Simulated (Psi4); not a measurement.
# U-r2SCAN/6-311+G(d,p) (density fitting with def2-universal-jkfit, sweep point 3) run of C3H2N (SMILES [H]/[C]=C\C#N)

Aim: the vertical ionisation energy of C3H2N at U-r2SCAN/6-311+G** (density fitting with def2-universal-jkfit, sweep point 3), from 2 runs. 

The calculation is run with Psi4 1.11.

2 further runs of the same task are left out: 2 that didn't finish.

## (1) The structure to begin with

The species is C3H2N (6 atoms), meant as a doublet with charge 0. As SMILES, `[H]/[C]=C\C#N`. Geometry: relaxed at GFN2-xTB.

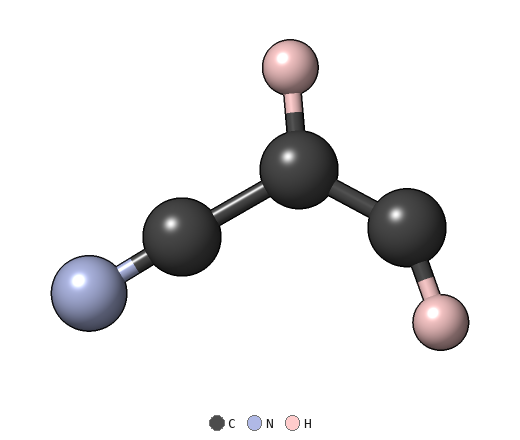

The structure, seen from a chosen angle (carbon dark grey, nitrogen light blue, hydrogen pink).

## (2) The energy at U-r2SCAN/6-311+G(d,p) (density fitting with def2-universal-jkfit, sweep point 3)

calc.dat

```
memory 1600 MB

molecule molecule1 {
  0 2
  C     -1.95403350     1.04307213    -1.05049875
  C     -0.23360794     0.74466548     0.67742902
  C      1.64432629    -1.17098769     0.50215692
  N      3.13214546    -2.73031410     0.31437484
  H     -2.48633156     0.19930941    -2.79894895
  H     -0.10249874     1.91427367     2.35548692
  units au
  symmetry c1
}

set {
  basis                6-311+G**
  reference            uks
  puream               true
  scf_type             df
  dft_radial_points    99
  dft_spherical_points 590
  df_basis_scf         def2-universal-jkfit
  maxiter              150
}

result = energy('r2scan')
```

Started as:

```sh
$ psi4 -i calc.dat -o calc.out -n 1
```

calc.out:

```text
[...]
  Running in c1 symmetry.
[...]
  Nuclear repulsion =   84.373554910344112
[...]
  Multiplicity = 2
[...]
  Nalpha       = 14
  Nbeta        = 13
[...]
    Number of basis functions: 100
[...]
   @DF-UKS iter   1:  -169.78714331626404   -4.46433e-01   7.70022e-03 DIIS/ADIIS
[...]
   @DF-UKS iter  12:  -170.08767901417289   -2.87618e-08   4.51233e-07 DIIS
[...]
   @S^2 Observed:                7.708367905E-01
[...]
    Orbital Energies [Eh]
    ---------------------
    Alpha Occupied:
       1A    -14.169121     2A    -10.111936     3A    -10.104017
       4A    -10.087404     5A     -0.894827     6A     -0.808171
       7A     -0.633813     8A     -0.528543     9A     -0.468743
      10A     -0.373473    11A     -0.346087    12A     -0.328716
      13A     -0.291097    14A     -0.267948
    Alpha Virtual:
      15A     -0.098275    16A     -0.007443    17A      0.020573
      18A      0.033686    19A      0.059876    20A      0.060534
      21A      0.072870    22A      0.092366    23A      0.100273
      24A      0.114976    25A      0.118502    26A      0.129413
[...]
  @DF-UKS Final Energy:  -170.08767901417289
   => Energetics <=
    Nuclear Repulsion Energy =             84.3735549103441116
    One-Electron Energy =                -394.9601394684522120
    Two-Electron Energy =                 164.2360944573757422
    DFT Exchange-Correlation Energy =     -23.7371889134405478
    Empirical Dispersion Energy =           0.0000000000000000
    VV10 Nonlocal Energy =                  0.0000000000000000
    Total Energy =                       -170.0876790141728918
[...]
 Multipole Moments:
 ------------------------------------------------------------------------------------
     Multipole            Electronic (a.u.)      Nuclear  (a.u.)        Total (a.u.)
 ------------------------------------------------------------------------------------
 L = 1.  Multiply by 2.5417464519 to convert [e a0] to [Debye]
 Dipole X            :          0.9911166           -1.9505093           -0.9593927
 Dipole Y            :         -0.7447444            1.5993096            0.8545651
 Dipole Z            :          0.2524157           -0.3253029           -0.0728872
 Magnitude           :                                                    1.2868677
[...]
```

Wall time 35 s (1 thread of AMD EPYC 9R45 (Zen 5), shared host); peak memory 1.3 GiB.

## (3) The singlet cation at the same level

calc.inp

```
memory 1600 MB

molecule geom {
  1 1
  C     -1.95403350     1.04307213    -1.05049875
  C     -0.23360794     0.74466548     0.67742902
  C      1.64432629    -1.17098769     0.50215692
  N      3.13214546    -2.73031410     0.31437484
  H     -2.48633156     0.19930941    -2.79894895
  H     -0.10249874     1.91427367     2.35548692
  units bohr
  symmetry c1
}

set {
  basis 6-311+G**
  puream true
  scf_type df
  dft_radial_points 99
  dft_spherical_points 590
  df_basis_scf def2-universal-jkfit
}

energy("r2scan")
```

Started as:

```sh
$ psi4 calc.inp calc.out -n 1
```

calc.out:

```text
[...]
  Running in c1 symmetry.
[...]
  Nuclear repulsion =   84.373554910344112
[...]
  Multiplicity = 1
[...]
  Nalpha       = 13
  Nbeta        = 13
[...]
    Number of basis functions: 100
[...]
   @DF-RKS iter   1:  -169.41008719416260   -6.93771e-02   7.35117e-03 ADIIS/DIIS
[...]
   @DF-RKS iter  11:  -169.69121426094182   -7.19194e-09   8.40537e-08 DIIS
[...]
    Orbital Energies [Eh]
    ---------------------
    Doubly Occupied:
       1A    -14.426418     2A    -10.464820     3A    -10.396064
       4A    -10.341571     5A     -1.142213     6A     -1.088898
       7A     -0.904565     8A     -0.808820     9A     -0.741865
      10A     -0.631771    11A     -0.575637    12A     -0.563748
      13A     -0.548803
[...]
  @DF-RKS Final Energy:  -169.69121426094182
   => Energetics <=
    Nuclear Repulsion Energy =             84.3735549103441116
    One-Electron Energy =                -387.6032181252902546
    Two-Electron Energy =                 156.8936024264859839
    DFT Exchange-Correlation Energy =     -23.3551534724816889
    Empirical Dispersion Energy =           0.0000000000000000
    VV10 Nonlocal Energy =                  0.0000000000000000
    Total Energy =                       -169.6912142609418197
[...]
 Multipole Moments:
 ------------------------------------------------------------------------------------
     Multipole            Electronic (a.u.)      Nuclear  (a.u.)        Total (a.u.)
 ------------------------------------------------------------------------------------
 L = 1.  Multiply by 2.5417464519 to convert [e a0] to [Debye]
 Dipole X            :         -0.0865857           -1.9505093           -2.0370949
 Dipole Y            :         -0.0054012            1.5993096            1.5939083
 Dipole Z            :         -0.1139278           -0.3253029           -0.4392307
 Magnitude           :                                                    2.6235898
[...]
```

Run time: 20 s. Hardware: 1 thread of AMD EPYC 9R45 (Zen 5), shared host; peak memory 1.3 GiB.

## (4) Summary of results

At U-r2SCAN/6-311+G** (density fitting with def2-universal-jkfit, sweep point 3):

```
                                          quantity          value
                       doublet C3H2N: total energy  -170.08768 Eh
                      doublet C3H2N: dipole moment         3.27 D
 doublet C3H2N: HOMO energy (highest over α and β)       -7.29 eV
  doublet C3H2N: LUMO energy (lowest over α and β)       -3.54 eV
                               doublet C3H2N: ⟨S²⟩          0.771
                      singlet cation: total energy  -169.69121 Eh
                       singlet cation: HOMO energy      -14.93 eV
                       singlet cation: LUMO energy      -13.73 eV
                     singlet cation: HOMO–LUMO gap        1.20 eV
vertical ionisation energy (to the singlet cation)      10.788 eV
```

What this shows: Removing an electron at fixed nuclei costs 10.79 eV (1041 kJ/mol). Only the singlet of the ionised species was computed; a triplet could lie lower.
